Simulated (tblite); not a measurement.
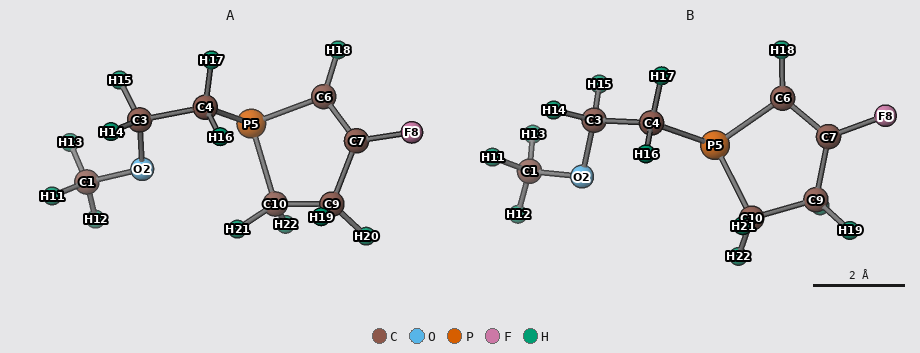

Two geometries of C$_{7}$H$_{12}$FOP, drawn at one scale. One is the start of a relaxation, the other its converged end. Style: ball-and-stick. Shown at a tilt.

These are results of tblite 0.8.0, GFN2-xTB geometry optimisation, gas phase, not measurements. 

### Which one is relaxed?

Structure A is the relaxed one. Over 138 geometry steps the energy falls by 20.8 kcal/mol. H19 moves most after the best rigid fit: 1.81 Å. By element the largest moves are H 1.81 Å, C 0.94 Å, P 0.72 Å, F 0.56 Å, O 0.48 Å. Among the contacts that change: O2–P5 3.022 → 2.608 Å, C7–C9 1.443 → 1.494 Å, P5–C6 1.869 → 1.826 Å, C4–P5 1.840 → 1.880 Å. Among the angles between lasting bonds that change: P5–C10–C9 95.8° → 109.6°, C4–P5–C6 107.9° → 96.0°, C4–P5–C10 110.9° → 100.5°. Groups turn about C9–C10 by about 60°, P5–C10 by about 50°, C7–C9 by about 45°.
